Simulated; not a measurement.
**Single-point calculation, with input and output: TlBr**

- system: TlBr (Fm-3m, 2 atoms in the cell)
- method: DFT, PBE, plane waves, norm-conserving potentials, no spin polarisation

The structure was built on a prototype by a generator. The geometry comes from this level: r2SCAN. It belongs to a series of runs on one base structure; here: hamiltonian.pseudopotentials = nc. Figures and captions count atoms from 1; the log counts them from 0 in places.

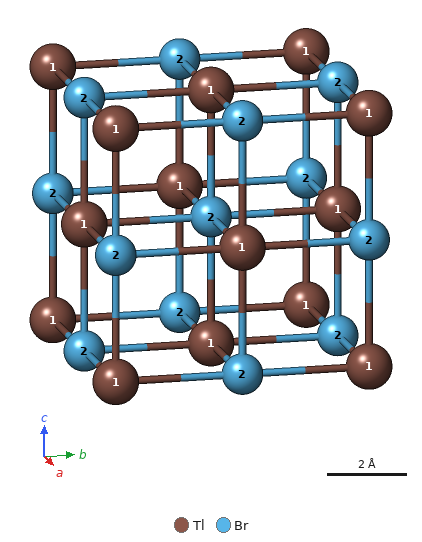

*The structure as given in the input (ball-and-stick view of the cell 4 times as large as that of the calculation, set on its symmetry axes, seen slightly off an axis; atoms are numbered from 1 in the order of the input). An atom can appear more than once, as a periodic image.*

Near neighbours in the periodic cell (some may lie outside the picture): Tl has 6 Br at 3.34 Å; Br has 6 Tl at 3.34 Å.

### The input
```yaml
crystal:
  lattice:
    - [0.0, 3.3407209326, 3.3407209326]
    - [3.3407209326, 0.0, 3.3407209326]
    - [3.3407209326, 3.3407209326, 0.0]
  atoms:
    - { symbol: Tl, position: [0.0, 0.0, 0.0] }
    - { symbol: Br, position: [0.5, 0.5, 0.5] }
kpoints:
  mp_grid: { grid: [4, 4, 4] }
hamiltonian:
  xc: pbe
  pseudopotentials: { kind: nc }
scf:
  occupations: { method: fixed }
  n_extra_bands: 4
output:
  forces: true
  stress: true
  eigenvalues: true
```

Hardware: 4 threads of Arm Neoverse V1, 112 GiB of memory available, shared host.

Launched with:
```bash
dft run input.yaml --threads 4 --pin off --max-ram 3686MiB --backend cpu --events-out ev --progress --plain --runs-dir out
```

### What the program printed
```
scf.n_extra_bands = 4 over 10 filled bands (N_el = 20.0): the run solves 14 bands
Engine: dft, aarch64-unknown-linux-gnu
Pseudopotentials: kind: nc
Pseudopotential: Tl, nc, valence charge 13, recommended cutoff 820 eV (normal), Tl.nc.paw
Pseudopotential: Br, nc, valence charge 7, recommended cutoff 625.861884 eV (normal), Br.nc.paw
Functional definition: PBE
  parameter kappa = 0.804
  parameter beta = 0.06672455060314922
  exchange = pbe_x(kappa = kappa, mu = beta*pi^2/3)
  correlation = pbe_c(beta = beta)
Crystal: 2 atoms, lattice volume = 74.568 Å³
Basis set: ecut = 820 eV, 3943 PW (Γ), exchange–correlation on 90×90×90 points (8 copies of the dense FFT grid, shifted against one another)
Bands: 14, of which v1, the nominal top of the filled ones, is band 10 counted from 1 (9 counted from 0)
Symmetry: 48 space group operations
Space group: Fm-3m (ITA 225), of the structure as read, at distance tolerance 4.2e-5 Å
k-points: 8 of 64
Non-local potential: Tl, projectors of the file, l = 0: 3, l = 1: 3, l = 2: 2, l = 3: 1
Non-local potential: Br, projectors of the file, l = 0: 2, l = 1: 2, l = 2: 2
Initial density: superposition of atomic densities (chi_scale 0.1, normalization cell, long waves kept (reshape's long-wave potential 0.00 eV rms))
Initial wavefunctions: pseudopotential atomic-orbital guess
Functional: x = pbe(κ = 0.804, μ = 0.2195149727645171), c = pbe(β = 0.06672455060314922)
SCF iter   1: F=—  HF=-2530.380226 eV  |F-HF|=—  |Δ(HF+E_count)|=         —  Δρ=2.88e-2  dr2=1.10e0  ethr=3.10e-3  ⟨swp⟩=6.5  Hψ=665  notcnv=0  defer=10
preconditioner: auto → none  [insulator: Δε(μ)=1.764 eV  Ē_g=13.191 eV  n_scr=14 (ndim 8)  ℏωp=19.2 eV  f_vac=0.011  ε∞_Penn≈3.1]
SCF iter   2: F=—  HF=-2529.983396 eV  |F-HF|=—  |Δ(HF+E_count)|=   3.97e-1  Δρ=8.81e-3  dr2=8.79e-2  ethr=3.10e-3  ⟨swp⟩=5.0  Hψ=388  notcnv=0  defer=10
SCF iter   3: F=—  HF=-2529.960238 eV  |F-HF|=—  |Δ(HF+E_count)|=   2.32e-2  Δρ=3.49e-3  dr2=6.94e-3  ethr=4.40e-4  ⟨swp⟩=3.9  Hψ=327  notcnv=0  defer=12
SCF iter   4: F=—  HF=-2529.962250 eV  |F-HF|=—  |Δ(HF+E_count)|=   2.01e-3  Δρ=7.45e-4  dr2=6.15e-4  ethr=3.47e-5  ⟨swp⟩=4.5  Hψ=285  notcnv=0  defer=11
SCF iter   5: F=—  HF=-2529.962554 eV  |F-HF|=—  |Δ(HF+E_count)|=   3.03e-4  Δρ=1.48e-4  dr2=1.02e-5  ethr=3.08e-6  ⟨swp⟩=3.4  Hψ=263  notcnv=0  defer=11
SCF iter   6: F=—  HF=-2529.962506 eV  |F-HF|=—  |Δ(HF+E_count)|=   4.78e-5  Δρ=2.90e-5  dr2=8.46e-7  ethr=5.10e-8  ⟨swp⟩=3.6  Hψ=308  notcnv=0  defer=10
SCF iter   7: F=-2529.962506 eV  HF=-2529.962506 eV  |F-HF|=2.29e-8  |Δ(HF+E_count)|=   5.47e-8  Δρ=7.41e-6  dr2=3.65e-8  ethr=5.00e-10  ⟨swp⟩=17.6  Hψ=1332  notcnv=0
SCF 1 converged in 7 iterations: F = -2529.962506 eV  dr2 = 3.65e-8
SCF converged after 7 iterations
Free energy (F): -2529.962506 eV
Harris-Foulkes:  -2529.962506 eV  (|F-HF|=2.29e-8)
Internal energy: -2529.962506 eV  (E = F + TS)
E sigma→0 (E₀):  -2529.962506 eV
Fermi energy:    3.826281 eV
--- Per-component energies (eV) ---
  E_band       = -69.586708
  E_kinetic    = 994.552823
  E_local      = -1448.783596  (includes V_loc(G=0)·N_el)
  E_nonlocal   = -109.950096
  E_hartree    = 444.259379
  E_xc         = -1119.275739
  E_vxc        = -393.917758  (∫ρ·V_xc dr)
  E_ewald      = -1290.765276
  E_smearing   = -0.000000  (= −TS)
  E_closure    = 0.000000  (closes the sum)
  Σ components = -2529.962506   (vs F -2529.962506, Δ=0.00e0)
--- Forces (eV/Å), atoms counted from 1 ---
  atom   1  Tl    -0.00000000     0.00000000     0.00000000
  atom   2  Br     0.00000000    -0.00000000     0.00000000
  max |Σ_I F_I| component: 2.02e-29 eV/Å
--- Stress (GPa, compression-positive) ---
        0.789248       0.000000       0.000000
        0.000000       0.789248      -0.000000
        0.000000      -0.000000       0.789248
  P = ⅓ Tr σ = 0.7892 GPa (7.892 kbar)
--- Band table (eV; the first three rows and the last of 8) ---
  k-point 0: bands = ["-9.9608", "-6.1793", "-6.1793", "-6.1793", "-6.1699", "-6.1699", "-0.3518", "2.2128", "2.2128", "2.2128", "10.0138", "10.0138", "10.0138", "11.9754"]
  k-point 1: bands = ["-9.8859", "-6.1874", "-6.1874", "-6.1791", "-6.1627", "-6.1627", "-0.8981", "2.2860", "2.2860", "2.9905", "7.5445", "8.7752", "8.7752", "11.7969"]
  k-point 2: bands = ["-9.8082", "-6.2027", "-6.2027", "-6.1801", "-6.1483", "-6.1483", "-1.3044", "2.3687", "2.3687", "3.8263", "5.9984", "7.9814", "7.9814", "12.7736"]
  k-point 7: bands = ["-9.8114", "-6.1768", "-6.1691", "-6.1691", "-6.1391", "-6.0908", "-0.5470", "1.2651", "1.2651", "2.9889", "7.7216", "8.8759", "8.8759", "12.7912"]
```

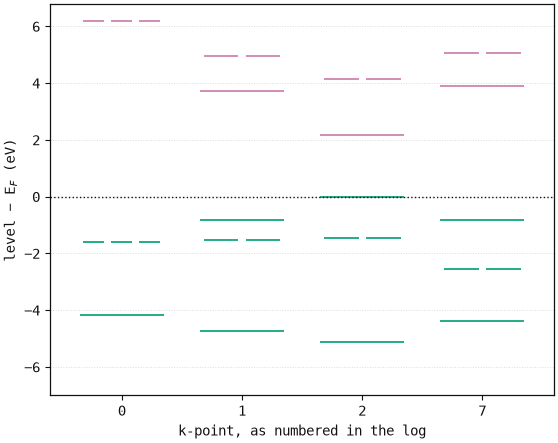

*Kohn–Sham levels near the Fermi level (dotted) at the few k-points that the log prints; levels within 0.02 eV of each other stand side by side.*

Among these points the highest filled and lowest empty levels are 2.17 eV apart, which is the gap on the mesh.

### Key numbers

```tsv
quantity	value
outcome	converged
space group (tolerance 0.01 Å)	Fm-3m (225)
electrons treated	20
free energy	−2529.9625 eV
Fermi energy	3.826 eV
gap on the k-point mesh	2.17 eV
pressure	0.79 GPa
largest force (length of the vector)	under 0.001 eV/Å
wall time	0.9 s (CPU time 3 s)
peak memory	0.32 GiB
```

### Remarks

Settings chosen away from the usual ones: hamiltonian.pseudopotentials = nc. Spin–orbit coupling is left out, which matters for Tl.
